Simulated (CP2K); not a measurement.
# PBE/TZV2P-MOLOPT-PBE-GTH (core potential) run of CH6BNO2 (SMILES COB(N)O)

What is the energy change on altering one bond length of CH6BNO2 at PBE/TZV2P-MOLOPT-PBE-GTH (core potential)? 

The results are computed with CP2K 2026.2.

## 1. The molecule

CH6BNO2 has 11 atoms, charge 0, and is taken as a singlet. SMILES: `COB(N)O`. The coordinates come from a PBE0-D4/def2-TZVP relaxation. This is one conformer, not always the lowest.

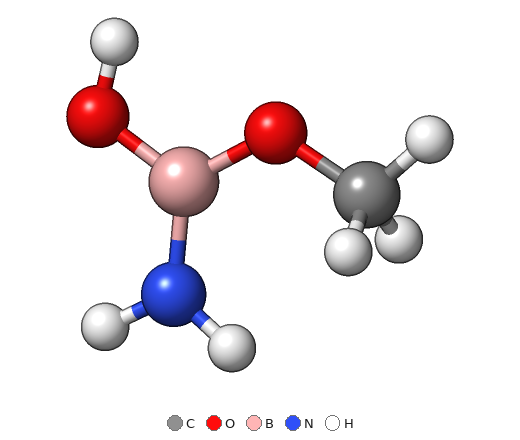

The structure, seen from a chosen angle (carbon grey, oxygen red, boron pink, nitrogen blue, hydrogen white).

## 2. The energy at PBE/TZV2P-MOLOPT-PBE-GTH (core potential)

Contents of gas.inp:

```
&FORCE_EVAL
  METHOD QS
  &DFT
    BASIS_SET_FILE_NAME BASIS_MOLOPT_UZH
    POTENTIAL_FILE_NAME POTENTIAL_UZH
    CHARGE 0
    MULTIPLICITY 1
    &QS
      METHOD GPW
      EPS_DEFAULT 1.0E-10
    &END
    # plane-wave cutoff in Ry
    &MGRID
      CUTOFF 400
      REL_CUTOFF 50
      NGRIDS 4
    &END
    # cluster boundary conditions
    &POISSON
      PERIODIC NONE
      POISSON_SOLVER MULTIPOLE
    &END
    &SCF
      SCF_GUESS ATOMIC
      EPS_SCF 1.0E-06
      MAX_SCF 150
      ADDED_MOS 3
      &DIAGONALIZATION
        ALGORITHM STANDARD
      &END
      &MIXING
        METHOD PULAY_MIXING
        ALPHA 0.4
        NBUFFER 4
      &END
    &END
    &XC
      &XC_FUNCTIONAL PBE
      &END
    &END
    &PRINT
      &MOMENTS
        PERIODIC F
        REFERENCE COM
        MAX_MOMENT 1
      &END
      &MO ON
        ENERGIES T
        OCCUPATION_NUMBERS T
        NDIGITS 6
        &EACH
          QS_SCF 0
        &END
        ADD_LAST NUMERIC
      &END
      &HIRSHFELD OFF
      &END
    &END
  &END
  # structure
  &SUBSYS
    &CELL
      ABC [angstrom] 11 9.9 11.4
      PERIODIC NONE
    &END
    &COORD
      C      0.713500     0.851600     1.129700
      O     -0.446700     0.102500     0.878500
      B     -0.644000    -0.506700    -0.338400
      N      0.275800    -0.431900    -1.403700
      O     -1.801000    -1.223100    -0.514800
      H      0.801300     1.701800     0.443100
      H      0.654400     1.238600     2.147600
      H      1.616900     0.236000     1.047600
      H      1.144100     0.066300    -1.366900
      H      0.095200    -0.890900    -2.277500
      H     -2.344100    -1.201100     0.275400
    &END
    &TOPOLOGY
      &CENTER_COORDINATES
      &END
    &END
    &KIND C
      BASIS_SET TZV2P-MOLOPT-PBE-GTH-q4
      POTENTIAL GTH-PBE-q4
    &END
    &KIND O
      BASIS_SET TZV2P-MOLOPT-PBE-GTH-q6
      POTENTIAL GTH-PBE-q6
    &END
    &KIND B
      BASIS_SET TZV2P-MOLOPT-PBE-GTH-q3
      POTENTIAL GTH-PBE-q3
    &END
    &KIND N
      BASIS_SET TZV2P-MOLOPT-PBE-GTH-q5
      POTENTIAL GTH-PBE-q5
    &END
    &KIND H
      BASIS_SET TZV2P-MOLOPT-PBE-GTH-q1
      POTENTIAL GTH-PBE-q1
    &END
  &END
&END

&GLOBAL
  PROJECT gas
  RUN_TYPE ENERGY
  PRINT_LEVEL MEDIUM
&END
```

Started as:

```sh
$ OMP_NUM_THREADS=1 cp2k.psmp -i gas.inp -o gas.out
```

The log of the run:

```text
CP2K| version string:                                       CP2K version 2026.2
[...]
 GLOBAL| Method name                                                        CP2K
[...]
 GLOBAL| Run type                                                         ENERGY
[...]
 DFT| Spin restricted Kohn-Sham (RKS) calculation                            RKS
 DFT| Multiplicity                                                             1
[...]
 DFT| Charge                                                                   0
[...]
 FUNCTIONAL| PBE:
 QS| Method:                                                                 GPW
[...]
 QS| Density cutoff [a.u.]:                                                200.0
[...]
 QS| Relative density cutoff [a.u.]:                                        25.0
[...]
                             - Atoms:                                         11
[...]
                             - Spherical basis functions:                    229
[...]
 Number of electrons:                                                         30
[...]
     1 NoMix/Diag. 0.40E+00    1.3     1.37318232       -53.7426111248 -5.37E+01
[...]
    28 Pulay/Diag. 0.40E+00    1.6     0.00000050       -54.2072853796 -1.99E-06
  *** SCF run converged in    28 steps ***
[...]
  Overlap energy of the core charge distribution:               0.00000320421987
  Self energy of the core charge distribution:               -135.75478445900492
  Core Hamiltonian energy:                                     40.69384200894680
  Hartree energy:                                              55.50449075835668
  Exchange-correlation energy:                                -14.65083689216324
  Total energy:                                               -54.20728537964482
[...]
                     Mulliken Population Analysis
 #  Atom  Element  Kind  Atomic population                           Net charge
       1     C        1          3.623804                              0.376196
       2     O        2          6.571023                             -0.571023
       3     B        3          2.028587                              0.971413
       4     N        4          5.250169                             -0.250169
       5     O        2          6.390681                             -0.390681
       6     H        5          1.057551                             -0.057551
       7     H        5          1.005000                             -0.005000
       8     H        5          1.057599                             -0.057599
       9     H        5          1.025688                             -0.025688
      10     H        5          1.039054                             -0.039054
      11     H        5          0.950845                              0.049155
 # Total charge                             30.000000                  0.000000
[...]
  Dipole moment [Debye]
    X=  0.1568208E+01 Y=  0.9217864E+00 Z=  0.9810011E-01  Total=      1.8216997
 ENERGY| Total FORCE_EVAL ( QS ) energy [hartree]            -54.207285379644816
[...]
```

Run time: 46 s. Hardware: 1 thread of Arm Neoverse V2, shared host; peak memory 1.3 GiB.

## 3. The distorted shape, same level

Contents of run.inp:

```
&GLOBAL
  PROJECT run
  RUN_TYPE ENERGY
  PRINT_LEVEL MEDIUM
&END
&FORCE_EVAL
  METHOD QS
  &DFT
    BASIS_SET_FILE_NAME BASIS_MOLOPT_UZH
    POTENTIAL_FILE_NAME POTENTIAL_UZH
    &QS
      METHOD GPW
      EPS_DEFAULT 1.0E-10
    &END
    &MGRID
      CUTOFF 400
      REL_CUTOFF 50
      NGRIDS 4
    &END
    &POISSON
      PERIODIC NONE
      POISSON_SOLVER MULTIPOLE
    &END
    &SCF
      SCF_GUESS ATOMIC
      EPS_SCF 1.0E-06
      MAX_SCF 80
      ADDED_MOS 5
      &DIAGONALIZATION
        ALGORITHM STANDARD
      &END
      &MIXING
        METHOD BROYDEN_MIXING
        ALPHA 0.3
        NBUFFER 8
      &END
    &END
    &XC
      &XC_FUNCTIONAL PBE
      &END
    &END
    &PRINT
      &MOMENTS
        PERIODIC F
        REFERENCE COM
        MAX_MOMENT 1
      &END
      &MO ON
        ENERGIES T
        OCCUPATION_NUMBERS T
        NDIGITS 6
        &EACH
          QS_SCF 0
        &END
        ADD_LAST NUMERIC
      &END
      &HIRSHFELD OFF
      &END
    &END
  &END
  &SUBSYS
    &CELL
      ABC 11.2 9.9 12.3
      PERIODIC NONE
    &END
    &COORD
      SCALED T
      C    0.58442598   0.56184343   0.63177073
      O    0.48083670   0.48617677   0.61134797
      B    0.46322062   0.42464141   0.51241301
      N    0.61104723   0.43824152   0.35651382
      O    0.35991705   0.35227778   0.49807154
      H    0.59226527   0.64772222   0.57594959
      H    0.57914920   0.60093434   0.71452683
      H    0.66508670   0.49966162   0.62509593
      H    0.68857402   0.48856475   0.35950569
      H    0.59492223   0.39187788   0.28547317
      H    0.31142598   0.35450000   0.56231545
    &END
    &KIND C
      BASIS_SET TZV2P-MOLOPT-PBE-GTH-q4
      POTENTIAL GTH-PBE-q4
    &END
    &KIND O
      BASIS_SET TZV2P-MOLOPT-PBE-GTH-q6
      POTENTIAL GTH-PBE-q6
    &END
    &KIND B
      BASIS_SET TZV2P-MOLOPT-PBE-GTH-q3
      POTENTIAL GTH-PBE-q3
    &END
    &KIND N
      BASIS_SET TZV2P-MOLOPT-PBE-GTH-q5
      POTENTIAL GTH-PBE-q5
    &END
    &KIND H
      BASIS_SET TZV2P-MOLOPT-PBE-GTH-q1
      POTENTIAL GTH-PBE-q1
    &END
  &END
&END
```

Started as:

```sh
$ OMP_NUM_THREADS=1 cp2k.psmp run.inp > run.out
```

The log of the run, shortened:

```text
CP2K| version string:                                       CP2K version 2026.2
[...]
 GLOBAL| Method name                                                        CP2K
[...]
 GLOBAL| Run type                                                         ENERGY
[...]
 DFT| Spin restricted Kohn-Sham (RKS) calculation                            RKS
 DFT| Multiplicity                                                             1
[...]
 DFT| Charge                                                                   0
[...]
 FUNCTIONAL| PBE:
 QS| Method:                                                                 GPW
[...]
 QS| Density cutoff [a.u.]:                                                200.0
[...]
 QS| Relative density cutoff [a.u.]:                                        25.0
[...]
                             - Atoms:                                         11
[...]
                             - Spherical basis functions:                    229
[...]
 Number of electrons:                                                         30
[...]
     1 NoMix/Diag. 0.30E+00    1.3     1.41546368       -53.5179576418 -5.35E+01
[...]
    27 Broy./Diag. 0.30E+00    1.8     0.00000058       -54.0266375774  3.10E-07
  *** SCF run converged in    27 steps ***
[...]
  Overlap energy of the core charge distribution:               0.00000239264163
  Self energy of the core charge distribution:               -135.75478445900492
  Core Hamiltonian energy:                                     40.07465886579336
  Hartree energy:                                              56.06208660215817
  Exchange-correlation energy:                                -14.40860097897424
  Total energy:                                               -54.02663757738601
[...]
                     Mulliken Population Analysis
 #  Atom  Element  Kind  Atomic population                           Net charge
       1     C        1          3.630142                              0.369858
       2     O        2          6.522191                             -0.522191
       3     B        3          2.127548                              0.872452
       4     N        4          5.400013                             -0.400013
[...]
  Dipole moment [Debye]
    X= -0.7233280E+00 Y=  0.9409882E+00 Z=  0.3238465E+01  Total=      3.4491042
 ENERGY| Total FORCE_EVAL ( QS ) energy [hartree]            -54.026637577386012
[...]
```

Wall time 47 s (1 thread of Arm Neoverse V2, shared host); peak memory 1.7 GiB.

## 4. Results

Level: PBE/TZV2P-MOLOPT-PBE-GTH (core potential).

| quantity | value |
| --- | --- |
| first shape: total energy | -54.20729 Eh |
| first shape: dipole moment | 1.82 D |
| first shape: HOMO energy | -6.13 eV |
| first shape: LUMO energy | 0.47 eV |
| first shape: HOMO–LUMO gap | 6.60 eV |
| distorted shape: total energy | -54.02664 Eh |
| distorted shape: dipole moment | 3.45 D |
| distorted shape: HOMO energy | -4.06 eV |
| distorted shape: LUMO energy | -3.08 eV |
| distorted shape: HOMO–LUMO gap | 0.98 eV |
| energy change with the B3–N4 bond stretched from 1.409 to 2.537 Å | 4.916 eV |

**Reading.** With the B3–N4 bond stretched from 1.409 to 2.537 Å the energy rises by 4.92 eV (113 kcal/mol). The first shape isn't relaxed at this level, so the change isn't measured from a minimum. A restricted reference can't describe the breaking bond well at this length.
